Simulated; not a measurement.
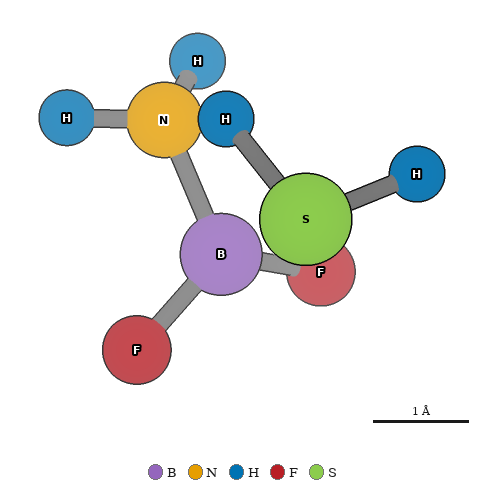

The starting structure (ball-and-stick view, seen at a tilt). Bond lengths as drawn: B–F 1.35 Å, B–N 1.54 Å, H–N 1.03 Å and H–S 1.36 to 1.57 Å.

## Run report: BNH$_{4}$SF$_{2}$, molecular dynamics (part 1 of 3)

BNH$_{4}$SF$_{2}$, computed with RKS PBE/def2-SVP.

It belongs to a series of runs on one base structure; here: dynamics from the highest image of the converged band.

The input:
```yaml
crystal:
  periodic: [false, false, false]
  atoms:
    - { symbol: B, position_ang: [-0.024952, 0.193464, 0.265784] }
    - { symbol: "N", position_ang: [-0.034613, 0.07186, 1.796218] }
    - { symbol: H, position_ang: [-0.814483, -0.473619, 2.183407] }
    - { symbol: H, position_ang: [0.853307, -0.254355, 2.198423] }
    - { symbol: F, position_ang: [1.170358, -0.018569, -0.327238] }
    - { symbol: F, position_ang: [-1.143797, -0.245838, -0.355997] }
    - { symbol: S, position_ang: [-0.23571, 2.478881, 0.441628] }
    - { symbol: H, position_ang: [-1.596523, 2.427236, 0.411842] }
    - { symbol: H, position_ang: [-0.172788, 1.49514, 1.666736] }
basis:
  gaussian: { orbitals: def2-SVP }
hamiltonian:
  xc: pbe
md:
  timestep: 0.5
  n_steps: 200
  ensemble: nve
  temperature: 300.0
  initial_velocities: maxwell_boltzmann
  seed: 8607
```

Run as:
```bash
dft run input.yaml --threads 2 --pin off --max-ram 3072MiB --backend cpu --events-out ev --progress --plain --runs-dir out
```

Output:
```
Engine: dft, aarch64-unknown-linux-gnu
Functional definition: PBE
  parameter kappa = 0.804
  parameter beta = 0.06672455060314922
  exchange = pbe_x(kappa = kappa, mu = beta*pi^2/3)
  correlation = pbe_c(beta = beta)
1059 factors; their error is unknown
mean field evaluation 1: about -18475.3288 eV, gradient 6.3e1 eV
mean field evaluation 2: about -18456.7585 eV, gradient 1.1e2 eV
mean field evaluation 4: about -18482.3559 eV, gradient 6.6e0 eV
mean field evaluation 8: about -18482.4658 eV, gradient 1.9e-1 eV
mean field evaluation 16: about -18482.4092 eV, gradient 3.0e-4 eV
mean field -18482.40919028 eV, -679.2160099157 hartree, gradient 2.1e-5 eV, S^2 0.000000; 0 other end points of the search recorded, 0 dependent functions left out
the calculation of the forces begins
reference -18482.40922046 eV, -679.2160110248 hartree; 25, 25 occupied and 69, 69 virtual orbitals, 1059 factors
md step     0: t =     0.00 fs  T =   300.0 K  F+E_penalty+E_count = -18482.40919028 eV  E_kin = 0.271446 eV  conserved = -18482.13774428 eV  (28 SCF iters)
these checks for a lower state are left out or cut short: starts, cluster_reference, orbital_swaps, neighbouring_geometries, increment
1059 factors; their error is unknown
mean field -18482.40449438 eV, -679.2158373448 hartree, gradient 7.8e-6 eV, S^2 0.000000; 0 other end points of the search recorded, 0 dependent functions left out
the calculation of the forces begins
reference -18482.40452449 eV, -679.2158384513 hartree; 25, 25 occupied and 69, 69 virtual orbitals, 1059 factors
md step     1: t =     0.50 fs  T =   294.9 K  F+E_penalty+E_count = -18482.40449438 eV  E_kin = 0.266858 eV  conserved = -18482.13763604 eV  (30 SCF iters)
[... from here on the SCF iterations and repeated set-up lines of each step are left out, up to the last step ...]
md step     2: t =     1.00 fs  T =   279.7 K  F+E_penalty+E_count = -18482.39056721 eV  E_kin = 0.253114 eV  conserved = -18482.13745294 eV  (30 SCF iters)
md step     3: t =     1.50 fs  T =   257.4 K  F+E_penalty+E_count = -18482.37013347 eV  E_kin = 0.232893 eV  conserved = -18482.13724018 eV  (30 SCF iters)
md step     4: t =     2.00 fs  T =   231.5 K  F+E_penalty+E_count = -18482.34646136 eV  E_kin = 0.209427 eV  conserved = -18482.13703404 eV  (31 SCF iters)
md step     5: t =     2.50 fs  T =   205.5 K  F+E_penalty+E_count = -18482.32277987 eV  E_kin = 0.185921 eV  conserved = -18482.13685886 eV  (31 SCF iters)
md step     6: t =     3.00 fs  T =   182.5 K  F+E_penalty+E_count = -18482.30186475 eV  E_kin = 0.165134 eV  conserved = -18482.13673037 eV  (31 SCF iters)
md step     7: t =     3.50 fs  T =   164.8 K  F+E_penalty+E_count = -18482.28576518 eV  E_kin = 0.149107 eV  conserved = -18482.13665808 eV  (31 SCF iters)
md step     8: t =     4.00 fs  T =   153.6 K  F+E_penalty+E_count = -18482.27563447 eV  E_kin = 0.138987 eV  conserved = -18482.13664773 eV  (31 SCF iters)
md step     9: t =     4.50 fs  T =   149.1 K  F+E_penalty+E_count = -18482.27163718 eV  E_kin = 0.134936 eV  conserved = -18482.13670077 eV  (31 SCF iters)
md step    10: t =     5.00 fs  T =   150.4 K  F+E_penalty+E_count = -18482.27293481 eV  E_kin = 0.136122 eV  conserved = -18482.13681243 eV  (31 SCF iters)
md step    11: t =     5.50 fs  T =   155.6 K  F+E_penalty+E_count = -18482.27777674 eV  E_kin = 0.140807 eV  conserved = -18482.13696931 eV  (31 SCF iters)
md step    12: t =     6.00 fs  T =   162.0 K  F+E_penalty+E_count = -18482.28373715 eV  E_kin = 0.146592 eV  conserved = -18482.13714564 eV  (31 SCF iters)
md step    13: t =     6.50 fs  T =   166.7 K  F+E_penalty+E_count = -18482.28814139 eV  E_kin = 0.150838 eV  conserved = -18482.13730343 eV  (30 SCF iters)
md step    14: t =     7.00 fs  T =   167.2 K  F+E_penalty+E_count = -18482.28868143 eV  E_kin = 0.151286 eV  conserved = -18482.13739501 eV  (31 SCF iters)
md step    15: t =     7.50 fs  T =   162.2 K  F+E_penalty+E_count = -18482.28414682 eV  E_kin = 0.146769 eV  conserved = -18482.13737741 eV  (31 SCF iters)
md step    16: t =     8.00 fs  T =   152.3 K  F+E_penalty+E_count = -18482.27505808 eV  E_kin = 0.137826 eV  conserved = -18482.13723248 eV  (31 SCF iters)
md step    17: t =     8.50 fs  T =   140.2 K  F+E_penalty+E_count = -18482.26388507 eV  E_kin = 0.126895 eV  conserved = -18482.13699006 eV  (31 SCF iters)
md step    18: t =     9.00 fs  T =   130.2 K  F+E_penalty+E_count = -18482.25453479 eV  E_kin = 0.117802 eV  conserved = -18482.13673237 eV  (29 SCF iters)
md step    19: t =     9.50 fs  T =   126.5 K  F+E_penalty+E_count = -18482.25106166 eV  E_kin = 0.114493 eV  conserved = -18482.13656821 eV  (32 SCF iters)
md step    20: t =    10.00 fs  T =   132.0 K  F+E_penalty+E_count = -18482.25601486 eV  E_kin = 0.119436 eV  conserved = -18482.13657930 eV  (31 SCF iters)
md step    21: t =    10.50 fs  T =   146.4 K  F+E_penalty+E_count = -18482.26921724 eV  E_kin = 0.132445 eV  conserved = -18482.13677213 eV  (31 SCF iters)
md step    22: t =    11.00 fs  T =   166.4 K  F+E_penalty+E_count = -18482.28767257 eV  E_kin = 0.150600 eV  conserved = -18482.13707223 eV  (31 SCF iters)
md step    23: t =    11.50 fs  T =   187.1 K  F+E_penalty+E_count = -18482.30668406 eV  E_kin = 0.169319 eV  conserved = -18482.13736519 eV  (31 SCF iters)
md step    24: t =    12.00 fs  T =   203.4 K  F+E_penalty+E_count = -18482.32158461 eV  E_kin = 0.184030 eV  conserved = -18482.13755470 eV  (31 SCF iters)
md step    25: t =    12.50 fs  T =   211.8 K  F+E_penalty+E_count = -18482.32923670 eV  E_kin = 0.191641 eV  conserved = -18482.13759607 eV  (31 SCF iters)
md step    26: t =    13.00 fs  T =   211.4 K  F+E_penalty+E_count = -18482.32876782 eV  E_kin = 0.191269 eV  conserved = -18482.13749833 eV  (30 SCF iters)
md step    27: t =    13.50 fs  T =   203.6 K  F+E_penalty+E_count = -18482.32149193 eV  E_kin = 0.184189 eV  conserved = -18482.13730302 eV  (30 SCF iters)
md step    28: t =    14.00 fs  T =   191.5 K  F+E_penalty+E_count = -18482.31030566 eV  E_kin = 0.173245 eV  conserved = -18482.13706108 eV  (30 SCF iters)
md step    29: t =    14.50 fs  T =   179.1 K  F+E_penalty+E_count = -18482.29890944 eV  E_kin = 0.162093 eV  conserved = -18482.13681692 eV  (31 SCF iters)
md step    30: t =    15.00 fs  T =   170.8 K  F+E_penalty+E_count = -18482.29110366 eV  E_kin = 0.154501 eV  conserved = -18482.13660276 eV  (30 SCF iters)
md step    31: t =    15.50 fs  T =   170.0 K  F+E_penalty+E_count = -18482.29026721 eV  E_kin = 0.153829 eV  conserved = -18482.13643792 eV  (30 SCF iters)
md step    32: t =    16.00 fs  T =   179.8 K  F+E_penalty+E_count = -18482.29902808 eV  E_kin = 0.162694 eV  conserved = -18482.13633360 eV  (31 SCF iters)
md step    33: t =    16.50 fs  T =   202.0 K  F+E_penalty+E_count = -18482.31907380 eV  E_kin = 0.182777 eV  conserved = -18482.13629687 eV  (31 SCF iters)
md step    34: t =    17.00 fs  T =   237.3 K  F+E_penalty+E_count = -18482.35103964 eV  E_kin = 0.214705 eV  conserved = -18482.13633459 eV  (31 SCF iters)
md step    35: t =    17.50 fs  T =   285.1 K  F+E_penalty+E_count = -18482.39441675 eV  E_kin = 0.257960 eV  conserved = -18482.13645677 eV  (31 SCF iters)
md step    36: t =    18.00 fs  T =   343.5 K  F+E_penalty+E_count = -18482.44744052 eV  E_kin = 0.310764 eV  conserved = -18482.13667621 eV  (31 SCF iters)
md step    37: t =    18.50 fs  T =   408.9 K  F+E_penalty+E_count = -18482.50695816 eV  E_kin = 0.369952 eV  conserved = -18482.13700608 eV  (30 SCF iters)
md step    38: t =    19.00 fs  T =   476.2 K  F+E_penalty+E_count = -18482.56832275 eV  E_kin = 0.430873 eV  conserved = -18482.13744975 eV  (30 SCF iters)
md step    39: t =    19.50 fs  T =   538.8 K  F+E_penalty+E_count = -18482.62545883 eV  E_kin = 0.487476 eV  conserved = -18482.13798325 eV  (30 SCF iters)
md step    40: t =    20.00 fs  T =   588.9 K  F+E_penalty+E_count = -18482.67137885 eV  E_kin = 0.532859 eV  conserved = -18482.13851979 eV  (30 SCF iters)
md step    41: t =    20.50 fs  T =   619.7 K  F+E_penalty+E_count = -18482.69961315 eV  E_kin = 0.560738 eV  conserved = -18482.13887496 eV  (30 SCF iters)
md step    42: t =    21.00 fs  T =   627.9 K  F+E_penalty+E_count = -18482.70695588 eV  E_kin = 0.568172 eV  conserved = -18482.13878404 eV  (30 SCF iters)
md step    43: t =    21.50 fs  T =   617.8 K  F+E_penalty+E_count = -18482.69709816 eV  E_kin = 0.559037 eV  conserved = -18482.13806068 eV  (29 SCF iters)
md step    44: t =    22.00 fs  T =   603.2 K  F+E_penalty+E_count = -18482.68272378 eV  E_kin = 0.545827 eV  conserved = -18482.13689716 eV  (30 SCF iters)
md step    45: t =    22.50 fs  T =   603.4 K  F+E_penalty+E_count = -18482.68199973 eV  E_kin = 0.546000 eV  conserved = -18482.13599949 eV  (29 SCF iters)
md step    46: t =    23.00 fs  T =   632.2 K  F+E_penalty+E_count = -18482.70817176 eV  E_kin = 0.572040 eV  conserved = -18482.13613200 eV  (30 SCF iters)
md step    47: t =    23.50 fs  T =   687.0 K  F+E_penalty+E_count = -18482.75897080 eV  E_kin = 0.621629 eV  conserved = -18482.13734222 eV  (30 SCF iters)
md step    48: t =    24.00 fs  T =   748.6 K  F+E_penalty+E_count = -18482.81622843 eV  E_kin = 0.677375 eV  conserved = -18482.13885330 eV  (29 SCF iters)
md step    49: t =    24.50 fs  T =   792.6 K  F+E_penalty+E_count = -18482.85700321 eV  E_kin = 0.717202 eV  conserved = -18482.13980081 eV  (28 SCF iters)
md step    50: t =    25.00 fs  T =   802.8 K  F+E_penalty+E_count = -18482.86623336 eV  E_kin = 0.726368 eV  conserved = -18482.13986567 eV  (29 SCF iters)
md step    51: t =    25.50 fs  T =   776.6 K  F+E_penalty+E_count = -18482.84193925 eV  E_kin = 0.702694 eV  conserved = -18482.13924485 eV  (29 SCF iters)
md step    52: t =    26.00 fs  T =   723.4 K  F+E_penalty+E_count = -18482.79283123 eV  E_kin = 0.654525 eV  conserved = -18482.13830605 eV  (29 SCF iters)
md step    53: t =    26.50 fs  T =   658.3 K  F+E_penalty+E_count = -18482.73297961 eV  E_kin = 0.595628 eV  conserved = -18482.13735140 eV  (29 SCF iters)
md step    54: t =    27.00 fs  T =   597.4 K  F+E_penalty+E_count = -18482.67713256 eV  E_kin = 0.540574 eV  conserved = -18482.13655861 eV  (28 SCF iters)
md step    55: t =    27.50 fs  T =   554.5 K  F+E_penalty+E_count = -18482.63776504 eV  E_kin = 0.501749 eV  conserved = -18482.13601597 eV  (30 SCF iters)
md step    56: t =    28.00 fs  T =   539.0 K  F+E_penalty+E_count = -18482.62350424 eV  E_kin = 0.487735 eV  conserved = -18482.13576964 eV  (29 SCF iters)
md step    57: t =    28.50 fs  T =   555.3 K  F+E_penalty+E_count = -18482.63826753 eV  E_kin = 0.502410 eV  conserved = -18482.13585740 eV  (30 SCF iters)
md step    58: t =    29.00 fs  T =   601.6 K  F+E_penalty+E_count = -18482.68063186 eV  E_kin = 0.544314 eV  conserved = -18482.13631835 eV  (27 SCF iters)
md step    59: t =    29.50 fs  T =   669.9 K  F+E_penalty+E_count = -18482.74331064 eV  E_kin = 0.606138 eV  conserved = -18482.13717229 eV  (29 SCF iters)
md step    60: t =    30.00 fs  T =   745.7 K  F+E_penalty+E_count = -18482.81307825 eV  E_kin = 0.674718 eV  conserved = -18482.13836061 eV  (30 SCF iters)
md step    61: t =    30.50 fs  T =   809.5 K  F+E_penalty+E_count = -18482.87207758 eV  E_kin = 0.732438 eV  conserved = -18482.13963989 eV  (29 SCF iters)
md step    62: t =    31.00 fs  T =   841.6 K  F+E_penalty+E_count = -18482.90200441 eV  E_kin = 0.761509 eV  conserved = -18482.14049529 eV  (29 SCF iters)
md step    63: t =    31.50 fs  T =   831.0 K  F+E_penalty+E_count = -18482.89213980 eV  E_kin = 0.751878 eV  conserved = -18482.14026187 eV  (29 SCF iters)
md step    64: t =    32.00 fs  T =   784.8 K  F+E_penalty+E_count = -18482.84879693 eV  E_kin = 0.710100 eV  conserved = -18482.13869653 eV  (29 SCF iters)
md step    65: t =    32.50 fs  T =   730.4 K  F+E_penalty+E_count = -18482.79757688 eV  E_kin = 0.660883 eV  conserved = -18482.13669360 eV  (29 SCF iters)
md step    66: t =    33.00 fs  T =   699.9 K  F+E_penalty+E_count = -18482.76919413 eV  E_kin = 0.633267 eV  conserved = -18482.13592752 eV  (28 SCF iters)
md step    67: t =    33.50 fs  T =   705.5 K  F+E_penalty+E_count = -18482.77538949 eV  E_kin = 0.638311 eV  conserved = -18482.13707889 eV  (29 SCF iters)
md step    68: t =    34.00 fs  T =   729.8 K  F+E_penalty+E_count = -18482.79936127 eV  E_kin = 0.660375 eV  conserved = -18482.13898592 eV  (29 SCF iters)
md step    69: t =    34.50 fs  T =   742.6 K  F+E_penalty+E_count = -18482.81198762 eV  E_kin = 0.671899 eV  conserved = -18482.14008897 eV  (29 SCF iters)
md step    70: t =    35.00 fs  T =   723.6 K  F+E_penalty+E_count = -18482.79461567 eV  E_kin = 0.654694 eV  conserved = -18482.13992137 eV  (28 SCF iters)
md step    71: t =    35.50 fs  T =   672.3 K  F+E_penalty+E_count = -18482.74725718 eV  E_kin = 0.608277 eV  conserved = -18482.13898018 eV  (29 SCF iters)
md step    72: t =    36.00 fs  T =   601.8 K  F+E_penalty+E_count = -18482.68240816 eV  E_kin = 0.544494 eV  conserved = -18482.13791410 eV  (29 SCF iters)
md step    73: t =    36.50 fs  T =   528.8 K  F+E_penalty+E_count = -18482.61556751 eV  E_kin = 0.478484 eV  conserved = -18482.13708316 eV  (28 SCF iters)
md step    74: t =    37.00 fs  T =   467.3 K  F+E_penalty+E_count = -18482.55938575 eV  E_kin = 0.422820 eV  conserved = -18482.13656565 eV  (30 SCF iters)
md step    75: t =    37.50 fs  T =   426.2 K  F+E_penalty+E_count = -18482.52195799 eV  E_kin = 0.385642 eV  conserved = -18482.13631638 eV  (31 SCF iters)
md step    76: t =    38.00 fs  T =   409.9 K  F+E_penalty+E_count = -18482.50715781 eV  E_kin = 0.370865 eV  conserved = -18482.13629311 eV  (30 SCF iters)
md step    77: t =    38.50 fs  T =   418.5 K  F+E_penalty+E_count = -18482.51515007 eV  E_kin = 0.378647 eV  conserved = -18482.13650263 eV  (27 SCF iters)
md step    78: t =    39.00 fs  T =   448.0 K  F+E_penalty+E_count = -18482.54232755 eV  E_kin = 0.405340 eV  conserved = -18482.13698756 eV  (29 SCF iters)
md step    79: t =    39.50 fs  T =   489.7 K  F+E_penalty+E_count = -18482.58086247 eV  E_kin = 0.443096 eV  conserved = -18482.13776664 eV  (30 SCF iters)
md step    80: t =    40.00 fs  T =   530.5 K  F+E_penalty+E_count = -18482.61877774 eV  E_kin = 0.480043 eV  conserved = -18482.13873456 eV  (30 SCF iters)
md step    81: t =    40.50 fs  T =   555.3 K  F+E_penalty+E_count = -18482.64202397 eV  E_kin = 0.502478 eV  conserved = -18482.13954624 eV  (30 SCF iters)
md step    82: t =    41.00 fs  T =   553.1 K  F+E_penalty+E_count = -18482.64010406 eV  E_kin = 0.500495 eV  conserved = -18482.13960869 eV  (28 SCF iters)
md step    83: t =    41.50 fs  T =   526.5 K  F+E_penalty+E_count = -18482.61482488 eV  E_kin = 0.476386 eV  conserved = -18482.13843843 eV  (28 SCF iters)
md step    84: t =    42.00 fs  T =   497.3 K  F+E_penalty+E_count = -18482.58637053 eV  E_kin = 0.449956 eV  conserved = -18482.13641473 eV  (29 SCF iters)
md step    85: t =    42.50 fs  T =   498.6 K  F+E_penalty+E_count = -18482.58621466 eV  E_kin = 0.451157 eV  conserved = -18482.13505806 eV  (30 SCF iters)
md step    86: t =    43.00 fs  T =   551.3 K  F+E_penalty+E_count = -18482.63454768 eV  E_kin = 0.498819 eV  conserved = -18482.13572852 eV  (29 SCF iters)
md step    87: t =    43.50 fs  T =   644.5 K  F+E_penalty+E_count = -18482.72112643 eV  E_kin = 0.583143 eV  conserved = -18482.13798320 eV  (27 SCF iters)
md step    88: t =    44.00 fs  T =   742.0 K  F+E_penalty+E_count = -18482.81152378 eV  E_kin = 0.671419 eV  conserved = -18482.14010477 eV  (28 SCF iters)
md step    89: t =    44.50 fs  T =   807.8 K  F+E_penalty+E_count = -18482.87181703 eV  E_kin = 0.730872 eV  conserved = -18482.14094548 eV  (27 SCF iters)
md step    90: t =    45.00 fs  T =   824.4 K  F+E_penalty+E_count = -18482.88645175 eV  E_kin = 0.745907 eV  conserved = -18482.14054506 eV  (28 SCF iters)
```

Time and hardware: the PBE/def2-SVP dynamics run behind this (9 atoms in its input) took 4.8 min of wall time on 2 threads of Arm Neoverse V1, with a peak memory of 0.12 GiB. The host was shared, and the program was a development build.
